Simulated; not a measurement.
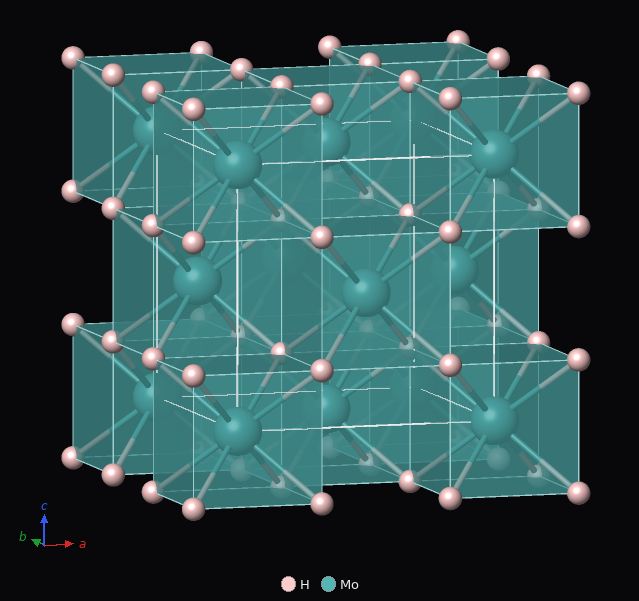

Structure drawing (polyhedral), viewed slightly off an axis. The lines enclose the conventional unit cell; boundary atoms appear with their images. A few atoms beyond the faces are included.

MoH2, fluorite (CaF₂ type), space group Fm-3m (No. 225), a = 4.410 Å, b = 4.410 Å, c = 4.410 Å, α = 90.00°, β = 90.00°, γ = 90.00°. The structure comes from a structure type filled with these elements by a generator (whether the compound takes this form wasn't checked). Earlier steps of the study may have refined or changed the cell and positions. The program was used for an electronic-structure calculation on it.

This one geometry was computed with an electronic-structure code (DFT, plane waves, PAW) at three levels of theory: LDA, r2SCAN and PBE.

**Which level gives the highest pressure at this volume, and what does that say about its equilibrium volume?**

Highest: PBE (0.0 GPa), which points to the largest equilibrium volume. Lowest, with the smallest volume: LDA (-9.2 GPa). Levels within 0.5 GPa of each other can't be told apart.

**How does the band gap change with the level of theory?**

All levels give a metal.

**Collect the results in a table.**

| level | cutoff (eV) | k-mesh of the run's cell | gap (eV) | pressure (GPa) |
| --- | --- | --- | --- | --- |
| LDA | 420 | 18×18×18 | metal | -9.2 |
| r2SCAN | 500 | 18×18×18 | metal | -2.3 |
| PBE | 420 | 18×18×18 | metal | 0.0 |

Gaps are taken on the k-mesh, the band path or extra points of each run.

Wall time of the runs with 3 atoms in the input: LDA single point, 15 s; PBE single point, 21 s; r2SCAN single point, 26 s. They ran on one thread of Intel Xeon 6975P-C (Granite Rapids). Launch command: `dft run input.yaml --threads 1 --pin off --max-ram 2560MiB --backend cpu --events-out ev --progress --plain --runs-dir out`. Each time covers all that its run computed. The hosts were shared, so the times are rough. The program was a development build.
